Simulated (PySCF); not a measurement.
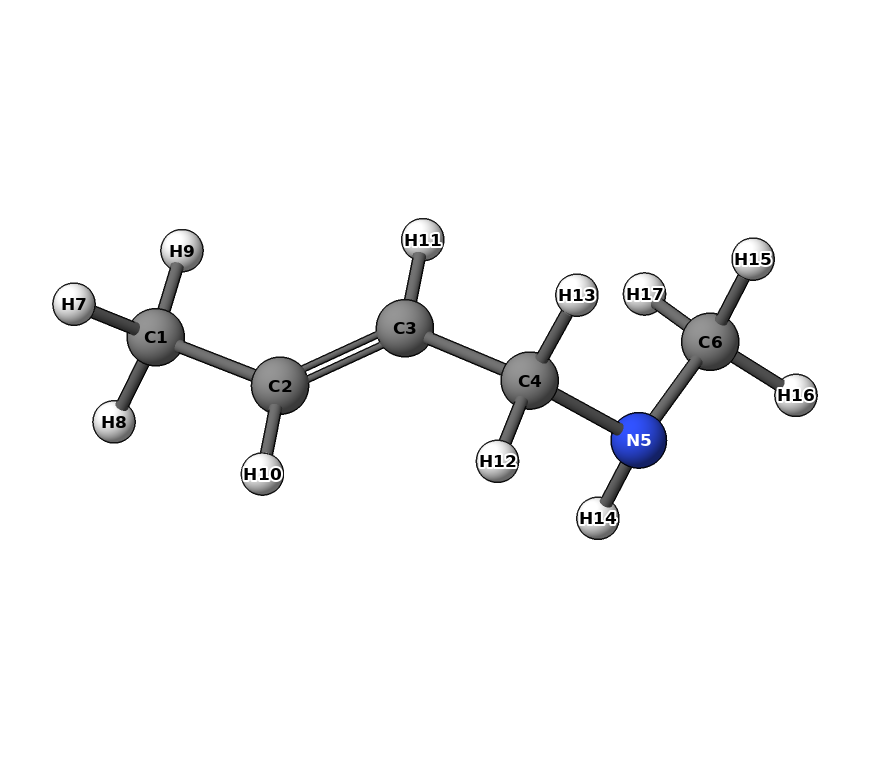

The questions are on isotropic NMR shieldings of the C atoms. Computed geometry: GFN2-xTB optimisation. No frequency run is at hand to confirm it as a minimum. Level of theory: GIAO PBE0/pcSseg-1 NMR shielding, non-relativistic, gas phase (PySCF 2.14.0).

> Which C atom is the most shielded (lowest chemical shift)?

C1 (164.8 ppm).

> Which C atom is the least shielded (highest chemical shift)?

C3 (50.4 ppm).

> How wide is the range of C shifts?

114.4 ppm.

List the isotropic NMR shieldings of the C atoms.

```json
{"atom": "C1", "σ (ppm)": "164.8"}
{"atom": "C2", "σ (ppm)": "52.1"}
{"atom": "C3", "σ (ppm)": "50.4"}
{"atom": "C4", "σ (ppm)": "128.5"}
{"atom": "C6", "σ (ppm)": "149.6"}
```

Timing: the PBE0/pcSseg-1 NMR shielding run behind this (17 atoms in its input) needed 20 s (wall time) on one thread of Arm Neoverse V1, with a peak memory of 0.75 GiB. The host was shared with other jobs, which can slow a run.
